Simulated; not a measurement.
# (CdS)3(MgS)1 [001] superlattice, started as zinc blende: phonon inputs changed

Wanted: the effect of changed and faulty phonon settings on (CdS)3(MgS)1 [001] superlattice, started as zinc blende.

Program: an electronic-structure code. Level of theory: DFT PBEsol, scalar-relativistic, plane waves, PAW. Results are calculated unless marked as measured.

The structure was built from a prototype and need not be the compound's stable phase.

### 1. The starting structure

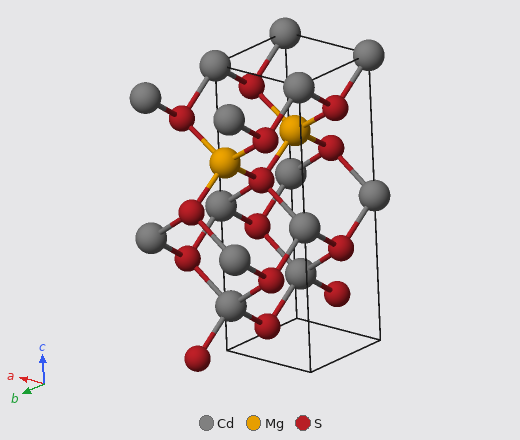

Start, viewed from a free direction; cadmium grey, magnesium orange, sulfur red. 1×2×1 cells are drawn. Some periodic images of atoms are drawn too.

Structure file:

```cif
data_structure
_symmetry_space_group_name_H-M 'P 1'
_symmetry_Int_Tables_number 1
_cell_length_a 4.0949
_cell_length_b 4.0949
_cell_length_c 11.5152
_cell_angle_alpha 90.000
_cell_angle_beta 90.000
_cell_angle_gamma 90.000
_cell_volume 193.09
loop_
_atom_site_label
_atom_site_type_symbol
_atom_site_fract_x
_atom_site_fract_y
_atom_site_fract_z
_atom_site_occupancy
Cd1 Cd 0.00000 0.00000 0.99491 1
Cd2 Cd 0.50000 0.50000 0.25000 1
Cd3 Cd 0.00000 0.00000 0.50509 1
Mg4 Mg 0.50000 0.50000 0.75000 1
S5 S 0.50000 0.00000 0.12252 1
S6 S 0.00000 0.50000 0.37748 1
S7 S 0.50000 0.00000 0.63295 1
S8 S 0.00000 0.50000 0.86705 1
```

### 2. Zone-centre response

The cell comes from relaxations at this level that are not shown. The zone centre is the only wavevector solved here; it holds the modes that light can see, as far as symmetry allows. The response to a homogeneous field gives the Born charges and the dielectric tensor, and its change with displacement the Raman tensors.

File input.yaml:

```yaml
crystal:
  lattice:
    - [2.8955206888, 2.8955206888, 0.0]
    - [-2.8955206888, 2.8955206888, 0.0]
    - [0.0, 0.0, 11.5151723785]
  atoms:
    - { symbol: Cd, position: [0.0, 0.0, -0.0050894246] }
    - { symbol: Cd, position: [0.5, 0.5, 0.25] }
    - { symbol: Cd, position: [0.0, 0.0, 0.5050894246] }
    - { symbol: Mg, position: [0.5, 0.5, 0.75] }
    - { symbol: S, position: [0.5, 1.0, 0.1225237055] }
    - { symbol: S, position: [0.0, 0.5, 0.3774762945] }
    - { symbol: S, position: [0.5, 1.0, 0.6329451458] }
    - { symbol: S, position: [0.0, 0.5, 0.8670548542] }
kpoints:
  mp_grid: { grid: [8, 8, 2] }
hamiltonian:
  xc: pbesol
scf:
  occupations: { method: fixed }
output:
  eigenvalues: true
phonons:
  method: dfpt
  dielectric: true
  rigid_motions: translations
  raman: true
```

The run is started by

```sh
dft run input.yaml --threads 8 --pin off --max-ram 14336MiB --backend cpu --events-out ev --progress --plain --runs-dir out
```

Numbers of over 12 decimals in the logs are rounded to 6 here.

Log:

```text
Engine: dft, x86_64-unknown-linux-gnu
Pseudopotentials: kind: paw
Pseudopotential: Cd, paw, valence charge 20, recommended cutoff 420 eV (normal), Cd.paw
Pseudopotential: Mg, paw, valence charge 10, recommended cutoff 420 eV (normal), Mg.paw
Pseudopotential: S, paw, valence charge 6, recommended cutoff 420 eV (normal), S.paw
Functional definition: PBEsol
  exchange = pbesol_x
  correlation = pbesol_c
Crystal: 8 atoms, lattice volume = 193.087 Å³
Basis set: ecut = 420 eV, 3791 PW (Γ), exchange–correlation on 60×60×160 points (8 copies of the dense FFT grid, shifted against one another)
Bands: 57, of which v1, the nominal top of the filled ones, is band 47 counted from 1 (46 counted from 0)
Symmetry: 8 space group operations
k-points: 68 of 128 (irreducible under 1 space group operation, time reversal used)
Non-local potential: Cd, projectors of the file, l = 0: 3, l = 1: 2, l = 2: 2, l = 3: 1
Non-local potential: Mg, projectors of the file, l = 0: 3, l = 1: 2, l = 2: 1
Non-local potential: S, projectors of the file, l = 0: 2, l = 1: 2, l = 2: 2
PAW form: soft (Blöchl's): semilocal exchange-correlation on the pseudo side does not see the compensation charge
PAW frozen core: Cd, regenerated for the run's functional, and the local potential with it (the file was generated under x = pbe(κ = 0.804, μ = 0.219515), c = pbe(β = 0.066725))
PAW frozen core: Mg, regenerated for the run's functional, and the local potential with it (the file was generated under x = pbe(κ = 0.804, μ = 0.219515), c = pbe(β = 0.066725))
PAW frozen core: S, regenerated for the run's functional, and the local potential with it (the file was generated under x = pbe(κ = 0.804, μ = 0.219515), c = pbe(β = 0.066725))
PAW one-centre angular grid: Cd, 590 points (default); XC on 64 Gauss nodes
PAW one-centre angular grid: Mg, 110 points (default); XC on 64 Gauss nodes
PAW one-centre angular grid: S, 110 points (default); XC on 64 Gauss nodes
Initial density: superposition of atomic densities (neutral atoms: chi_scale 0, normalization atom), corrected by the library's trained network
Initial wavefunctions: pseudopotential atomic-orbital guess
Functional: x = pbesol(κ = 0.804, μ = 0.123457), c = pbesol(β = 0.046)
SCF iter   1: F=—  HF=-30010.446623 eV  |F-HF|=—  |Δ(HF+E_count)|=         —  Δρ=4.91e-3  dr2=6.46e-2  ethr=1.77e-3  ⟨swp⟩=5.0  Hψ=11832  notcnv=0  defer=508
preconditioner: auto → Resta (q_TF=auto, 2.420 Å⁻¹)  ε∞=4.6  [insulator: Δε(μ)=1.392 eV  Ē_g=11.126 eV  n_scr=48 (ndim 8)  ℏωp=21.0 eV  f_vac=0.105  ε∞_Penn≈4.6]
SCF iter   2: F=—  HF=-30010.431018 eV  |F-HF|=—  |Δ(HF+E_count)|=   1.56e-2  Δρ=1.88e-3  dr2=1.11e-2  ethr=6.87e-5  ⟨swp⟩=2.5  Hψ=6038  notcnv=0  defer=544
SCF iter   3: F=—  HF=-30010.428424 eV  |F-HF|=—  |Δ(HF+E_count)|=   2.59e-3  Δρ=4.54e-4  dr2=4.80e-4  ethr=1.18e-5  ⟨swp⟩=2.1  Hψ=5814  notcnv=0  defer=544
SCF iter   4: F=—  HF=-30010.428584 eV  |F-HF|=—  |Δ(HF+E_count)|=   1.61e-4  Δρ=1.67e-4  dr2=8.45e-5  ethr=5.11e-7  ⟨swp⟩=2.7  Hψ=5581  notcnv=0  defer=535
SCF iter   5: F=—  HF=-30010.428635 eV  |F-HF|=—  |Δ(HF+E_count)|=   5.11e-5  Δρ=4.86e-5  dr2=4.81e-6  ethr=8.99e-8  ⟨swp⟩=2.0  Hψ=5661  notcnv=0  defer=350
SCF iter   6: F=—  HF=-30010.428644 eV  |F-HF|=—  |Δ(HF+E_count)|=   8.93e-6  Δρ=1.52e-5  dr2=4.03e-7  ethr=5.12e-9  ⟨swp⟩=2.2  Hψ=5760  notcnv=0  defer=289
SCF iter   7: F=—  HF=-30010.428645 eV  |F-HF|=—  |Δ(HF+E_count)|=   3.91e-7  Δρ=3.10e-6  dr2=2.02e-8  ethr=4.29e-10  ⟨swp⟩=2.0  Hψ=6598  notcnv=0  defer=290
SCF iter   8: F=—  HF=-30010.428645 eV  |F-HF|=—  |Δ(HF+E_count)|=   2.42e-8  Δρ=8.49e-7  dr2=1.32e-9  ethr=2.15e-11  ⟨swp⟩=2.0  Hψ=6598  notcnv=0  defer=291
SCF iter   9: F=—  HF=-30010.428645 eV  |F-HF|=—  |Δ(HF+E_count)|=   2.20e-9  Δρ=2.34e-7  dr2=1.18e-10  ethr=1.41e-12  ⟨swp⟩=2.0  Hψ=5714  notcnv=0  defer=291
SCF iter  10: F=-30010.428645 eV  HF=-30010.428645 eV  |F-HF|=0.00e0  |Δ(HF+E_count)|=  9.46e-11  Δρ=1.11e-7  dr2=2.54e-11  ethr=1.00e-12  ⟨swp⟩=14.4  Hψ=23238  notcnv=0
SCF 1 converged in 10 iterations: F = -30010.428645 eV  dr2 = 2.54e-11
  greatest PAW one-centre occupation: 1.000 electrons in one spin orbital (limit 2), on the Cd atom at site 1 (counted from 0), in its partial waves of l = 0
DFPT response loops at Γ: preconditioner auto → Resta (q_TF=auto, 2.420 Å⁻¹)  ε∞=6.4 (no band partly filled); β = 1.00, the filter's whole step (`scf.mixing.beta` (0.50) is not read by the response loops at its default; to damp them type it under 1.00, their step now; it binds the ground state too); Broyden in place of MSR1
── the response to a field inside a basis, on 10×10×4 k-points: an SCF that follows is theirs, and a resumed run solves both again ──
Bands: 48, of which v1, the nominal top of the filled ones, is band 47 counted from 1 (46 counted from 0)
k-points: 30
Initial density: handed on by an earlier stage of this run
Initial wavefunctions: pseudopotential atomic-orbital guess (no wavefunctions were taken with the density)
Eigensolver: Dense (30 Hₖ)
SCF iter   1: F=—  HF=-30010.175987 eV  |F-HF|=—  |Δ(HF+E_count)|=         —  Δρ=5.32e-4  dr2=1.82e-4  ethr=1.00e-1
preconditioner: auto → Resta (q_TF=auto, 2.420 Å⁻¹)  ε∞=6.2  [insulator: Δε(μ)=1.541 eV  Ē_g=9.198 eV  n_scr=48 (ndim 8)  ℏωp=21.0 eV  f_vac=0.094  ε∞_Penn≈6.2]
SCF iter   2: F=—  HF=-30010.176007 eV  |F-HF|=—  |Δ(HF+E_count)|=   2.03e-5  Δρ=2.54e-4  dr2=4.06e-5  ethr=1.93e-7
SCF iter   3: F=—  HF=-30010.176031 eV  |F-HF|=—  |Δ(HF+E_count)|=   2.36e-5  Δρ=6.88e-5  dr2=5.80e-6  ethr=4.32e-8
SCF iter   4: F=—  HF=-30010.176032 eV  |F-HF|=—  |Δ(HF+E_count)|=   1.52e-6  Δρ=1.16e-5  dr2=4.48e-7  ethr=6.17e-9
SCF iter   5: F=—  HF=-30010.176032 eV  |F-HF|=—  |Δ(HF+E_count)|=   2.15e-7  Δρ=4.48e-6  dr2=5.60e-8  ethr=4.76e-10
SCF iter   6: F=—  HF=-30010.176032 eV  |F-HF|=—  |Δ(HF+E_count)|=   6.94e-8  Δρ=9.65e-7  dr2=2.19e-9  ethr=5.96e-11
SCF iter   7: F=-30010.176032 eV  HF=-30010.176032 eV  |F-HF|=6.55e-11  |Δ(HF+E_count)|=   3.44e-9  Δρ=2.08e-7  dr2=8.18e-11  ethr=2.33e-12
SCF 1 converged in 7 iterations: F = -30010.176032 eV  dr2 = 8.18e-11
  greatest PAW one-centre occupation: 1.000 electrons in one spin orbital (limit 2), on the Cd atom at site 2 (counted from 0), in its partial waves of l = 0
DFPT response loops at Γ: preconditioner auto → Resta (q_TF=auto, 2.420 Å⁻¹)  ε∞=6.2 (no band partly filled); β = 1.00, the filter's whole step (`scf.mixing.beta` (0.50) is not read by the response loops at its default; to damp them type it under 1.00, their step now; it binds the ground state too); Broyden in place of MSR1
DFPT response loops at Γ: mixed as the last ones told, above
[...]
k-point 2: bands = [... 43 lower, 5.2382, 5.4481, 5.8386, 6.0216, 8.1171, 9.7675, 9.9477, 10.1416, ... 6 higher]
  k-point 67: bands = [... 43 lower, 4.1250, 4.1444, 4.1444, 4.1718, 10.0649, 10.0649, 10.3386, 10.3386, ... 6 higher]
--- Phonons (Γ-DFPT): 10 representative perturbations + reference, on 68 of 128 k-points (Σ response iterations 35) ---
  k mesh reduced under 1 symmetry operation, with k and −k counted as one. Each operation leaves every solved perturbation unchanged. A smaller set is not considered because the run solves the response to a homogeneous field
  ASR residual: 8.724e-5 → 0.000e0 eV/Å²; symmetrization residual: 1.400e-5 eV/Å²
  ASR residual per site (eV/Å²): 1.22e-5 2.39e-5 1.22e-5 8.72e-5 4.76e-6 4.76e-6 1.00e-5 1.00e-5
  Γ frequencies (cm⁻¹): 0.00 0.00 0.00 47.42 47.42 50.21 50.21 83.97 83.97 99.29 121.01 191.26 239.93 239.93 254.11 254.11 256.50 268.44 268.44 281.10 291.21 337.19 337.19 353.30
  ε∞ (high-frequency dielectric tensor):
        5.703761     0.000000     0.000000
        0.000000     5.703761    -0.000000
        0.000000    -0.000000     5.600859
  ε⁰ (static dielectric tensor: ions relaxed, cell fixed):
        8.879534    -0.000000     0.000000
       -0.000000     8.879534     0.000000
        0.000000     0.000000     8.722724
  ε⁰ − ε∞ (ionic part):
        3.175773    -0.000000     0.000000
       -0.000000     3.175773     0.000000
        0.000000     0.000000     3.121865
  softest optical mode at Γ: 47.42 cm⁻¹; the repairs (sum rule, projections) moved no ω² at Γ by more than (2.18 cm⁻¹)²
  Born effective charges Z* (e; rows j = field, columns β = displacement):
    site 0:
         2.13909    0.01891   -0.00000
         0.01891    2.13909   -0.00000
         0.00000   -0.00000    2.03729
    site 1:
         2.14035    0.00000    0.00000
         0.00000    2.14035   -0.00000
        -0.00000   -0.00000    1.94942
    site 2:
         2.13909   -0.01891   -0.00000
        -0.01891    2.13909   -0.00000
        -0.00000   -0.00000    2.03729
    site 3:
         1.86758   -0.00000    0.00000
        -0.00000    1.86758   -0.00000
        -0.00000   -0.00000    2.21830
    site 4:
        -2.10094    0.00734    0.00000
         0.00734   -2.10094    0.00000
         0.00000    0.00000   -1.95510
    site 5:
        -2.10094   -0.00734   -0.00000
        -0.00734   -2.10094    0.00000
        -0.00000    0.00000   -1.95510
    site 6:
        -2.04211   -0.13019    0.00000
        -0.13019   -2.04211    0.00000
         0.00000    0.00000   -2.16605
    site 7:
        -2.04211    0.13019   -0.00000
         0.13019   -2.04211    0.00000
        -0.00000    0.00000   -2.16605
  Z* charge neutrality: 3.006e-2 e pre-enforcement
  solved inside a basis spanned on kpoints, on 10×10×4 k-points transformed towards the longest dipole: ε∞ is read to err by 3.1e-2, Z* by 2.9e-2 e (field_mesh: kpoints solves on kpoints); Z* is corrected for what the basis lacks
  Raman tensors (in the event stream and the table raman_tensors.tsv): an entry may err by 9.8e-1 Å², one of the second-order susceptibility by 6.0e0 pm/V (basis, points and sum rule); their sum over the sites missed zero by 1.105e-2 Å² ahead of its enforcement
  optical modes at Γ without the LO–TO term, one row a degenerate level:
      ω (cm⁻¹)  modes    IR ((D/Å)²/amu)  static Raman (Å⁴/amu)  depolarisation
         47.42      2             0.0001                 2.6173           0.750
         50.21      2             0.0009                 0.1050           0.750
         83.97      2             0.2128                18.7520           0.750
         99.29      1             0.0000                 3.5995           0.039
        121.01      1             0.0220                 0.2230           0.750
        191.26      1             2.0135                 4.6595           0.750
        239.93      2            25.2350                 5.7450           0.750
        254.11      2             0.0880                20.3984           0.750
        256.50      1            12.0895                 4.6691           0.750
        268.44      2             0.7293                 9.5990           0.750
        281.10      1             0.0000                11.1182           0.143
        291.21      1             0.0000                 0.9423           0.715
        337.19      2            10.7503                 1.8485           0.750
        353.30      1             5.2834                 1.8947           0.750
  optical modes at Γ + LO–TO along q̂ = [1.0000, 0.0000, 0.0000]:
      ω (cm⁻¹)  modes    IR ((D/Å)²/amu)  static Raman (Å⁴/amu)  depolarisation
         47.42      1             0.0000                 1.3087           0.750
         47.42      1             0.0000                 1.3258           0.750
         50.21      1             0.0005                 0.0525           0.750
         50.22      1             0.0002                 0.0645           0.750
         83.97      1             0.1064                 9.3760           0.750
         84.73      1             0.0418                 7.7415           0.750
         99.29      1             0.0000                 3.5995           0.039
        121.01      1             0.0220                 0.2230           0.750
        191.26      1             2.0135                 4.6595           0.750
        239.93      1            12.6175                 2.8725           0.750
        254.03      1             0.0090                 9.5418           0.750
        254.11      1             0.0440                10.1992           0.750
        256.50      1            12.0895                 4.6691           0.750
        266.26      1             0.7745                 3.8503           0.750
        268.44      1             0.3647                 4.7995           0.750
        279.96      1             6.2283                 3.8320           0.750
        281.10      1             0.0000                11.1182           0.143
        291.21      1             0.0000                 0.9423           0.715
        337.19      1             5.3751                 0.9242           0.750
        353.30      1             5.2834                 1.8947           0.750
        360.28      1            11.4545                19.2916           0.750
  optical modes at Γ + LO–TO along q̂ = [0.0000, 1.0000, 0.0000]:
      ω (cm⁻¹)  modes    IR ((D/Å)²/amu)  static Raman (Å⁴/amu)  depolarisation
         47.42      1             0.0000                 1.3087           0.750
         47.42      1             0.0000                 1.3258           0.750
         50.21      1             0.0005                 0.0525           0.750
         50.22      1             0.0002                 0.0645           0.750
         83.97      1             0.1064                 9.3760           0.750
[...]
optical modes at Γ + LO–TO along q̂ = [0.0000, 0.0000, 1.0000]:
      ω (cm⁻¹)  modes    IR ((D/Å)²/amu)  static Raman (Å⁴/amu)  depolarisation
[...]
83.97      2             0.2128                18.7520           0.750
         99.29      1             0.0000                 3.5995           0.039
        121.12      1             0.0072                 0.1003           0.750
        196.39      1             0.4896                 0.7284           0.750
        239.93      2            25.2350                 5.7450           0.750
        254.11      2             0.0880                20.3984           0.750
        268.44      2             0.7293                 9.5990           0.750
        281.10      1             0.0000                11.1182           0.143
        291.21      1             0.0000                 0.9423           0.715
        293.07      1             7.5049                 1.8940           0.750
        337.19      2            10.7503                 1.8485           0.750
        375.48      1            11.4067                 3.6015           0.750
[key lines of the parts left out:]
SCF converged after 10 iterations
Free energy (F): -30010.428645 eV
Fermi energy:    6.058733 eV
```

It took 3.9 min on 8 threads of Intel Xeon 6975P-C (Granite Rapids), shared host; peak memory 3.2 GiB; 26 min of CPU time.

Numbers from this step:

- gap on the k-mesh: 1.455 eV
- volume per atom: 24.14 Å³
- sum-rule residual before enforcement: 8.72e-5 eV/Å²
- miss of the charge sum rule: 0.03006 e
- estimated error of the dielectric tensor: 0.03056
- estimated error of the Born charges: 0.02944 e
- point group: -42m
- highest optical mode at the zone centre (no LO-TO term): 353.3 cm⁻¹
- lowest optical zone-centre mode: 47.42 cm⁻¹
- mean high-frequency dielectric constant: 5.670
- largest Born charge (third of the trace): 2.105 e
- mean static dielectric constant: 8.827
- top of the zone-centre spectrum with the field: 375.5 cm⁻¹

Without the LO-TO term. Patterns of degenerate modes are one choice out of their space. Modes at Γ, with each element's share of the kinetic energy:

```
mode  frequency (cm⁻¹)  symmetry  Cd %  Mg %  S %
   1               0.0  acoustic    69     5   26
   2               0.0  acoustic    69     5   26
   3               0.0  acoustic    69     5   26
   4              47.4         E    85     0   15
   5              47.4         E    85     0   15
   6              50.2         E    85     1   14
   7              50.2         E    85     1   14
   8              84.0         E    15    39   46
   9              84.0         E    15    39   46
  10              99.3        A1    85     0   15
  11             121.0        B2    78     6   17
  12             191.3        B2    38    22   40
  13             239.9         E    19     1   80
  14             239.9         E    19     1   80
  15             254.1         E    15     0   85
  16             254.1         E    15     0   85
  17             256.5        B2    14    11   75
  18             268.4         E    13     0   87
  19             268.4         E    13     0   87
  20             281.1        A1     4     0   96
  21             291.2        A1    11     0   89
  22             337.2         E     0    53   47
  23             337.2         E     0    53   47
  24             353.3        B2     1    57   42
```

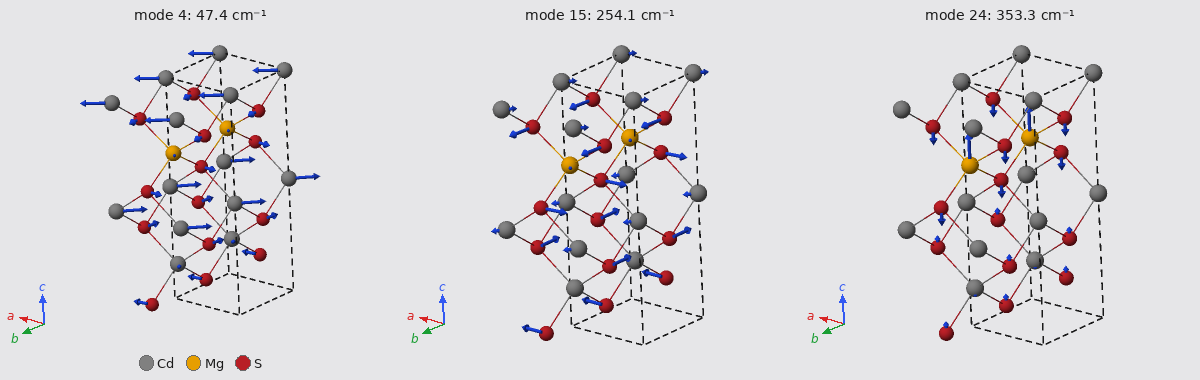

Displacement patterns of modes 4, 15 and 24 at Γ; arrows are exaggerated. 1×2×1 cells are drawn. Some periodic images of atoms are drawn too.

Before it was imposed, the acoustic sum rule was missed by 8.7e-5 eV/Å² and the charge sum rule by 0.030 e. The charge miss is large and points to the mesh or the basis. The lowest optical mode is real, 47.4 cm⁻¹.

The log warns of the k mesh: “the force constants stand on the 8×8×2 k-mesh, whose period is 9.63 times the interband length at k = (0.0000, 0.0000, 0.0000), direct gap 1.455 eV, under 14: take them and everything formed from them as unconverged”.

[end of part 1 of 2]

[Logs are printed without paths, hosts, clocks, repeated set-up lines and the standing remarks that a program may print on its own settings, such as how far it seeks lower states.]

[Hosts, paths, dates, database ids (printed as entryN), source tags and the programs' standing remarks are cut or masked in the printed files.]
